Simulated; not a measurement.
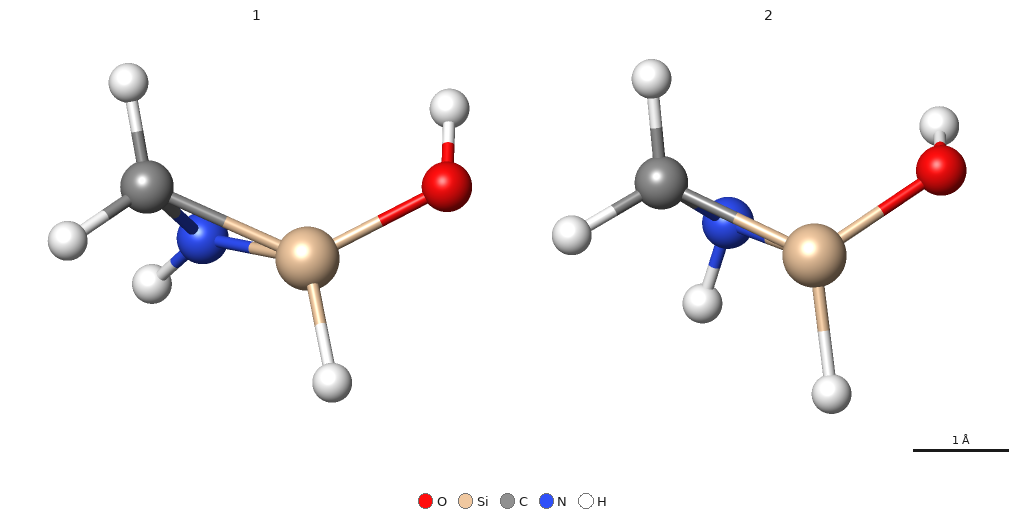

Two geometries of CH5NOSi, drawn at one scale. One is the start of a relaxation, the other its converged end. A ball-and-stick model, seen face on.

Computed with an electronic-structure code, RKS LDA/def2-SVP. Settings: no spin polarisation; force threshold 0.015 eV/Å; at most 40 steps.

Q: Which one is relaxed?

A: Structure 1 is the relaxed one. The run was meant to prepare an end point of a later path (torsion) calculation, from a guessed geometry; whether the relaxed structure still is that end point isn't judged here. The atom that moves furthest after the best rigid fit is an H atom (0.65 Å). Largest moves by element: H 0.65 Å, Si 0.29 Å, O 0.25 Å, N 0.23 Å, C 0.05 Å. Among the contacts that change: C–N 1.406 → 1.477 Å, H–O 0.907 → 0.975 Å, H–N 0.958 → 1.023 Å, N–Si 1.752 → 1.695 Å. Among the angles between lasting bonds that change: Si–N–H 106.2° → 144.3°, O–Si–N 98.8° → 120.2°, N–Si–H 102.9° → 124.1°. Over 10 geometry steps the energy falls by 23.2 kcal/mol. Largest force component: 3.5 eV/Å at the start, 0.0083 eV/Å at the end. The run took 20 s on 1 thread of Arm Neoverse V2 (shared host), peak memory 0.14 GiB.
